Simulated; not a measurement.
This input was run:

```
crystal:
  lattice:
    - [2.6742727806, -3.9279076858, 0.0]
    - [2.6742727806, 3.9279076858, 0.0]
    - [0.0, 0.0, 6.2377584432]
  atoms:
    - { symbol: Li, position: [0.5, 0.5, 0.5] }
    - { symbol: Li, position: [0.5, 0.5, 0.0] }
    - { symbol: Al, position: [0.8512884018, 0.1487115982, 0.25] }
    - { symbol: Al, position: [0.1487115982, 0.8512884018, 0.75] }
    - { symbol: H, position: [0.739061458, 0.260938542, 0.4669111088] }
    - { symbol: H, position: [0.260938542, 0.739061458, 0.5330888912] }
    - { symbol: H, position: [0.7748015513, 0.7250786118, 0.75] }
    - { symbol: H, position: [0.2749213882, 0.2251984487, 0.75] }
    - { symbol: H, position: [0.739061458, 0.260938542, 0.0330888912] }
    - { symbol: H, position: [0.260938542, 0.739061458, 0.9669111088] }
    - { symbol: H, position: [0.7250786118, 0.7748015513, 0.25] }
    - { symbol: H, position: [0.2251984487, 0.2749213882, 0.25] }
basis:
  ecutwfc: 420
kpoints:
  mp_grid: { grid: [6, 6, 4] }
  band_path:
    path:
      - [[0.0, 0.0, 0.0], [-0.5, 0.5, 0.0], [-0.36588544, 0.63411456, 0.0]]
      - [[0.36588544, 0.36588544, 0.0], [0.0, 0.0, 0.0], [0.0, 0.0, 0.5], [0.36588544, 0.36588544, 0.5]]
      - [[-0.36588544, 0.63411456, 0.5], [-0.5, 0.5, 0.5], [-0.5, 0.5, 0.0]]
      - [[0.0, 0.0, 0.0], [0.0, 0.5, 0.0], [0.0, 0.5, 0.5], [0.0, 0.0, 0.5], [-0.5, 0.5, 0.5]]
    npoints: 10
hamiltonian:
  xc: pbe
scf:
  occupations: { method: gaussian, width: 0.02 }
  n_extra_bands: 30
output:
  forces: true
  stress: true
  eigenvalues: true
  populations: true
  dos: { projected: true, de: 0.02, nscf_kmesh: { grid: [9, 9, 6] } }
  bader: false
  write_density: true
  write_potential: true
  elf: true
  volumetric_format: npy
```

Command:
```bash
dft run input.yaml --threads 1 --pin off --max-ram 2560MiB --backend cpu --events-out ev --progress --plain --runs-dir out
```

Predict the main features of the band structure and density of states. The path is Γ–Y–C0|Σ0–Γ–Z–A0|E0–T–Y|Γ–S–R–Z–T.

The bands leave a gap. The gap along this path is 4.21 eV and indirect, from the valence-band top at Γ to the conduction-band bottom at Y; the smallest direct gap is 4.30 eV, at Y. The top valence level at Γ is a single band, not degenerate (spin aside). The top valence band spans 0.9 eV and the lowest conduction band 2.1 eV. The direct gaps are 4.30 eV at Y, 4.82 eV at Γ and 6.55 eV at R.

The structure is an invented one, so it need not be a known or stable phase.

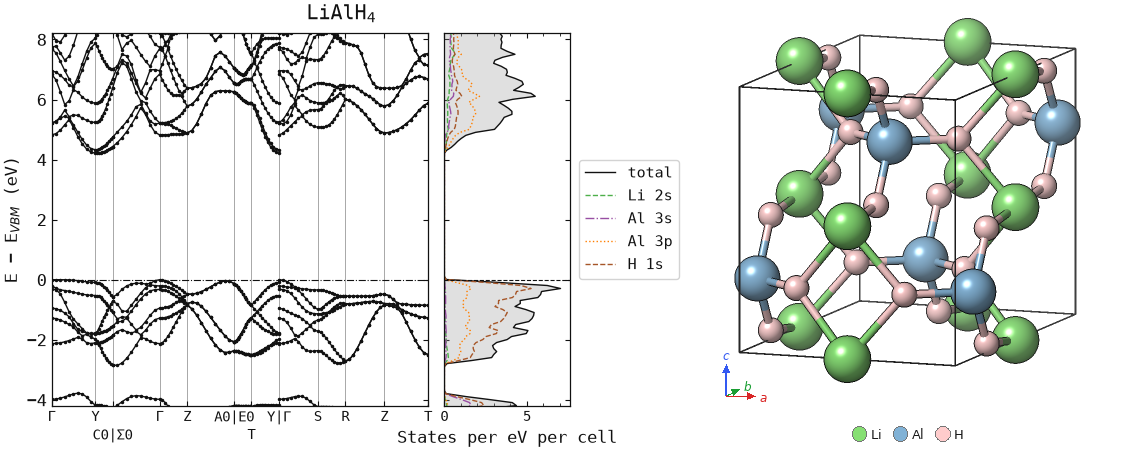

Band structure and density of states, beside the structure. Energies are counted from the top of the valence band. The partial curves are projected on Löwdin-orthogonalised atomic shells.

Cost: the PBE single point behind this (12 atoms in its input) needed 34 s on one thread of Arm Neoverse V2, with a peak memory of 0.55 GiB. The host was shared, and the program was a development build.
